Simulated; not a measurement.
# Run report: CO$_{2}$, single-point calculation

CO$_{2}$ (P3₁21, 9 atoms in the cell), computed with DFT, PBEsol, plane waves, PAW, no spin polarisation.

The structure was made by swapping elements on the sites of another compound; it need not be a known phase. Figures and captions count atoms from 1; the log counts them from 0 in places.

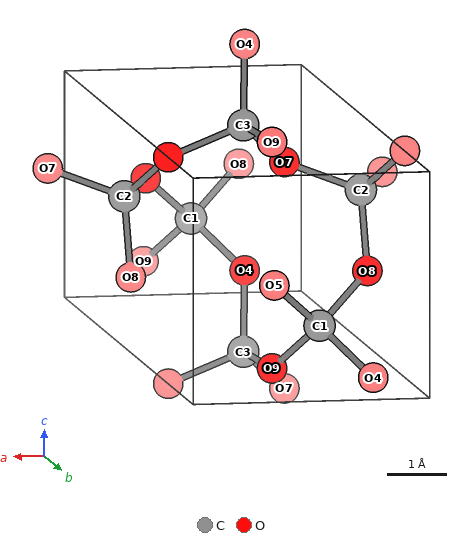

*The structure as given in the input (ball-and-stick view of the cell of the calculation, seen at an oblique angle; neighbours outside the cell are drawn fainter; atoms are numbered from 1 in the order of the input).*

The input
```yaml
crystal:
  lattice:
    - [4.0701847287, 0.0, 0.0]
    - [-2.0350923643, 3.5248833731, 0.0]
    - [0.0, 0.0, 4.6177685214]
  atoms:
    - { symbol: C, position: [0.4652880033, 0.0, 0.3333333333] }
    - { symbol: C, position: [0.0, 0.4652880033, 0.6666666667] }
    - { symbol: C, position: [0.5347119967, 0.5347119967, 0.0] }
    - { symbol: O, position: [0.3930496875, 0.2842833439, 0.2362855441] }
    - { symbol: O, position: [0.7157166561, 0.1087663436, 0.5696188774] }
    - { symbol: O, position: [0.8912336564, 0.6069503125, 0.9029522108] }
    - { symbol: O, position: [0.2842833439, 0.3930496875, 0.7637144559] }
    - { symbol: O, position: [0.1087663436, 0.7157166561, 0.4303811226] }
    - { symbol: O, position: [0.6069503125, 0.8912336564, 0.0970477892] }
kpoints:
  mp_grid: { grid: [6, 6, 6] }
hamiltonian:
  xc: pbesol
scf:
  occupations: { method: gaussian, width: 0.02 }
output:
  forces: true
  eigenvalues: true
  stress: true
```

Launched with:
```bash
dft run input.yaml --threads 1 --pin off --max-ram 2560MiB --backend cpu --events-out ev --progress --plain --runs-dir out
```

The program's output
```
Engine: dft, x86_64-unknown-linux-gnu
Pseudopotentials: kind: paw
Pseudopotential: C, paw, valence charge 4, recommended cutoff 420 eV (normal), C.paw
Pseudopotential: O, paw, valence charge 6, recommended cutoff 420 eV (normal), O.paw
Functional definition: PBEsol
  exchange = pbesol_x
  correlation = pbesol_c
Crystal: 9 atoms, lattice volume = 66.251 Å³
Basis set: ecut = 420 eV, 1299 PW (Γ), exchange–correlation on 60×60×64 points (8 copies of the dense FFT grid, shifted against one another)
Bands: 33, of which v1, the nominal top of the filled ones, is band 24 counted from 1 (23 counted from 0)
Symmetry: 6 space group operations
Space group: P3121 (ITA 152), of the structure as read, at distance tolerance 4.0e-5 Å
k-points: 34 of 216 (time reversal used)
Non-local potential: C, projectors of the file, l = 0: 2, l = 1: 2, l = 2: 1
Non-local potential: O, projectors of the file, l = 0: 2, l = 1: 2, l = 2: 1
PAW form: soft (Blöchl's): semilocal exchange-correlation on the pseudo side does not see the compensation charge
PAW frozen core: C, regenerated for the run's functional, and the local potential with it (the file was generated under x = pbe(κ = 0.804, μ = 0.2195149727645171), c = pbe(β = 0.06672455060314922))
PAW frozen core: O, regenerated for the run's functional, and the local potential with it (the file was generated under x = pbe(κ = 0.804, μ = 0.2195149727645171), c = pbe(β = 0.06672455060314922))
PAW one-centre angular grid: C, 110 points (default); XC on 64 Gauss nodes
PAW one-centre angular grid: O, 110 points (default); XC on 64 Gauss nodes
Initial density: superposition of atomic densities (neutral atoms: chi_scale 0, normalization atom), corrected by the library's trained network
Initial wavefunctions: pseudopotential atomic-orbital guess
Functional: x = pbesol(κ = 0.804, μ = 0.12345679012345678), c = pbesol(β = 0.046)
SCF iter   1: F=—  HF=-4097.604580 eV  |F-HF|=—  |Δ(HF+E_count)|=         —  Δρ=1.16e-2  dr2=4.49e-2  ethr=1.77e-3  ⟨swp⟩=6.8  Hψ=4715  notcnv=0  defer=1
preconditioner: auto → Resta (q_TF=auto, 2.586 Å⁻¹)  ε∞=3.9  [insulator: Δε(μ)=6.018 eV  Ē_g=18.650 eV  σ=0.020 eV  W_gap=1.00  n_scr=20 (ndim 8)  ℏωp=31.6 eV  f_vac=0.009  D(μ)=0.00/eV (n_scr^D=0)  ε∞_Penn≈3.9]
SCF iter   2: F=—  HF=-4097.593057 eV  |F-HF|=—  |Δ(HF+E_count)|=   1.15e-2  Δρ=4.98e-3  dr2=8.87e-3  ethr=9.35e-5  ⟨swp⟩=3.0  Hψ=2324  notcnv=0  defer=105
SCF iter   3: F=—  HF=-4097.590790 eV  |F-HF|=—  |Δ(HF+E_count)|=   2.27e-3  Δρ=1.18e-3  dr2=5.53e-4  ethr=1.85e-5  ⟨swp⟩=2.0  Hψ=1831  notcnv=0  defer=37
automatic band count: iteration 3 solves 31 bands in place of 33: the levels show a gap, and the empty bands left out lie too high to hold charge; the band table lists the bands solved (type scf.n_extra_bands for more)
SCF iter   4: F=—  HF=-4097.590719 eV  |F-HF|=—  |Δ(HF+E_count)|=   7.15e-5  Δρ=3.29e-4  dr2=2.73e-5  ethr=1.15e-6  ⟨swp⟩=2.0  Hψ=1822  notcnv=0  defer=37
SCF iter   5: F=—  HF=-4097.590736 eV  |F-HF|=—  |Δ(HF+E_count)|=   1.70e-5  Δρ=4.19e-5  dr2=6.24e-7  ethr=5.69e-8  ⟨swp⟩=2.9  Hψ=1916  notcnv=0  defer=37
SCF iter   6: F=-4097.590736 eV  HF=-4097.590736 eV  |F-HF|=2.81e-9  |Δ(HF+E_count)|=   4.78e-7  Δρ=1.04e-5  dr2=3.40e-8  ethr=2.08e-10  ⟨swp⟩=9.7  Hψ=4910  notcnv=0
SCF 1 converged in 6 iterations: F = -4097.590736 eV  dr2 = 3.40e-8
  greatest PAW one-centre occupation: 0.859 electrons in one spin orbital (limit 2), on the O atom at site 8 (counted from 0), in its partial waves of l = 0
SCF converged after 6 iterations
Free energy (F): -4097.590736 eV
Harris-Foulkes:  -4097.590736 eV  (|F-HF|=2.81e-9)
Internal energy: -4097.590736 eV  (E = F + TS)
E sigma→0 (E₀):  -4097.590736 eV
Fermi energy:    9.341182 eV
--- Per-component energies (eV) ---
  E_band       = -129.729816
  E_kinetic    = 1317.017863
  E_local      = -2392.032756  (includes V_loc(G=0)·N_el)
  E_nonlocal   = 368.222070
  E_hartree    = 771.922551
  E_xc         = -573.368466
  E_vxc        = -730.188628  (∫ρ·V_xc dr)
  E_paw        = -1201.947649  (= ΣΔE_a)
  E_vpaw       = -236.605567  (= ΣTr[D̂ρ^β])
  E_aug_tail   = 0.015283  (compensation charges beyond the density's cutoff)
  E_ewald      = -2387.694663
  E_core_change = 0.275029  (= ΣΔE_core)
  E_smearing   = -0.000000  (= −TS)
  E_closure    = -0.000000  (closes the sum)
  Σ components = -4097.590736   (vs F -4097.590736, Δ=0.00e0)
--- Forces (eV/Å), atoms counted from 1 ---
  atom   1  C     -0.03008023     0.00000000     0.00000000
  atom   2  C      0.01504012    -0.02605025     0.00000000
  atom   3  C      0.01504012     0.02605025    -0.00000000
  atom   4  O      0.13141601    -0.00217910    -0.07858176
  atom   5  O     -0.06382085     0.11489915    -0.07858176
  atom   6  O     -0.06759516    -0.11272006    -0.07858176
  atom   7  O     -0.06759516     0.11272006     0.07858176
  atom   8  O      0.13141601     0.00217910     0.07858176
  atom   9  O     -0.06382085    -0.11489915     0.07858176
  max |Σ_I F_I| component: 1.39e-16 eV/Å
--- Stress (GPa, compression-positive) ---
       -6.845063       0.000000      -0.000000
       -0.000000      -6.845063      -0.000000
       -0.000000       0.000000      -7.017035
  P = ⅓ Tr σ = -6.9024 GPa (-69.024 kbar)
--- Band table (eV; the first three rows and the last of 34) ---
  k-point 0: bands = ["-17.9455", "-14.7735", "-14.7735", "-12.7471", "-12.7471", "-12.4092", "-7.0003", "-7.0003", "-3.4057", "-3.3951", "-2.7225", "-2.7225", "1.5592", "1.5592", "1.8922", "2.1218", "3.8561", "3.8606", "3.8606", "5.3390", "5.3609", "5.3609", "5.9555", "5.9555", "13.2626", "13.2626", "14.5066", "14.5066", "14.5195", "16.9983", "17.3884"]
  k-point 1: bands = ["-17.8428", "-15.6245", "-13.9189", "-12.7658", "-12.7011", "-12.4256", "-8.0010", "-6.0039", "-3.5541", "-3.4233", "-3.0928", "-2.3217", "1.4949", "1.8720", "1.9063", "2.4124", "3.6413", "3.7606", "4.0431", "5.0094", "5.2455", "5.2893", "5.9290", "6.0475", "13.0592", "13.1288", "14.5230", "14.7315", "14.9021", "16.4591", "17.6288"]
  k-point 2: bands = ["-17.5396", "-16.4000", "-13.1930", "-12.7691", "-12.6294", "-12.4738", "-8.8307", "-5.1169", "-3.8533", "-3.5644", "-3.3935", "-1.9631", "1.8554", "2.0335", "2.1182", "2.9240", "3.1993", "3.7564", "4.2268", "4.6185", "4.8167", "5.1393", "5.7319", "6.1432", "12.5980", "13.3337", "14.9049", "15.1090", "15.1906", "15.3704", "18.2500"]
  k-point 33: bands = ["-16.6329", "-15.4519", "-15.4519", "-13.0966", "-13.0966", "-13.0747", "-5.9263", "-5.9263", "-4.6266", "-2.6016", "-2.6016", "-2.3186", "0.9215", "1.8766", "1.8766", "3.5374", "3.5374", "3.7178", "4.5772", "4.5772", "4.7420", "5.2506", "5.6714", "5.6714", "13.7862", "13.7862", "14.0833", "15.0011", "15.0011", "16.9784", "18.0239"]
```

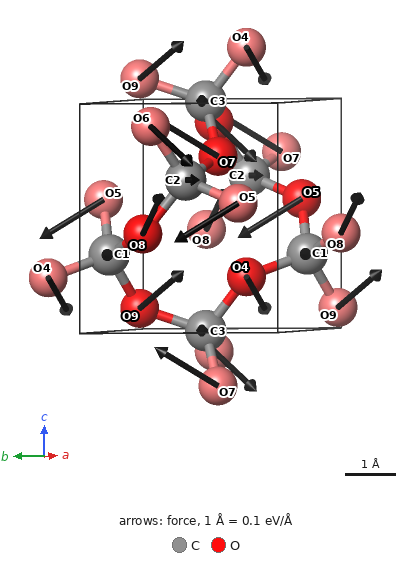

*Forces on the atoms as black arrows (ball-and-stick view of the cell of the calculation, seen at an oblique angle; neighbours outside the cell are drawn fainter; atoms are numbered from 1 in the order of the input).*

The largest act on all 6 O atoms (0.15 eV/Å). The geometry is not a stationary point of this energy.

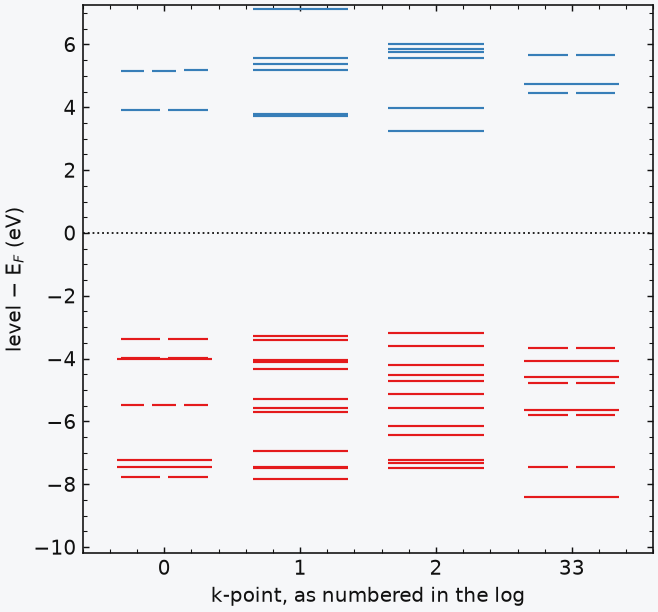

*Kohn–Sham levels near the Fermi level (dotted) at the few k-points that the log prints; levels within 0.02 eV of each other stand side by side.*

Among these points the highest filled and lowest empty levels are 6.45 eV apart; the gap on the full mesh, 6.02 eV, has an edge at a point that isn't printed.

Summary

| quantity | value |
| --- | --- |
| outcome | converged |
| space group (tolerance 0.01 Å) | P3₁21 (152) |
| electrons treated | 48 |
| free energy | −4097.5907 eV |
| Fermi energy | 9.341 eV |
| gap on the k-point mesh | 6.02 eV |
| pressure | −6.90 GPa |
| largest force (length of the vector) | 0.153 eV/Å |
| hardware | 1 thread of Intel Xeon (Sapphire Rapids), 176 GiB of memory available, shared host |
| wall time | 4.1 s |
| peak memory | 0.35 GiB |

Notes

Settings chosen away from the usual ones: hamiltonian.xc set to pbesol (from pbe); basis.ecutwfc removed. The cell is under a tension of 6.9 GPa at this level, so it is not at its equilibrium volume.
